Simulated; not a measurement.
# The network of 96GeO₂–4K₂O (mol %) glass

A 96GeO₂–4K₂O (mol %) glass at 3.62 g/cm³. 81 atoms were melted at 4000 K with the pair potential of Pedone and co-workers (2006) and cooled to 300 K at 20 K/ps; the structure is a snapshot at 300 K.

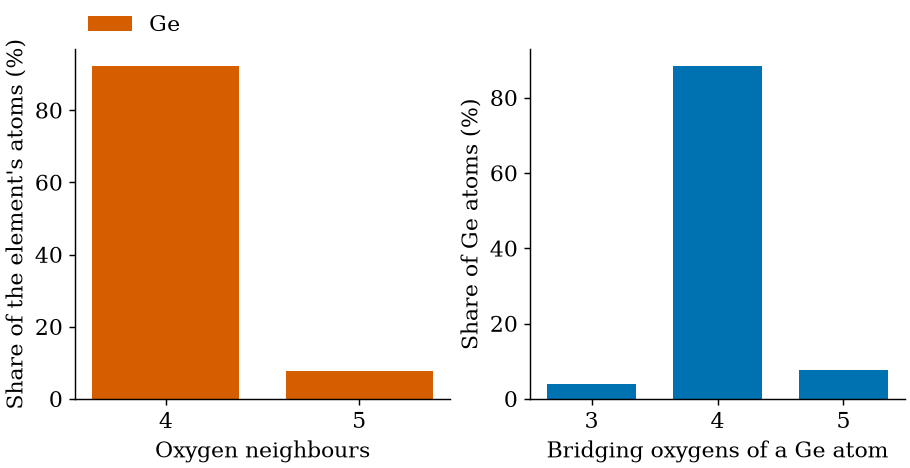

Of the 26 Ge atoms 24 have four oxygen neighbours and 2 have five. Bonds to K aren't counted here. An oxygen bridges where it is bound to two or more Ge atoms: 52 of the 53 oxygens do, 1 hangs on one such atom. On average a Ge atom has 4.04 bridging oxygens. Neighbouring units (each a Ge atom with its oxygens) share one corner each, never an edge.

Values given without a source come from calculations.

Cost of the run (SCF, PBE, K2Ge26O53, 81 atoms, k-mesh 1×1×1, cutoff 420 eV): 18 s of wall time on 4 threads of Arm Neoverse V1, shared host.
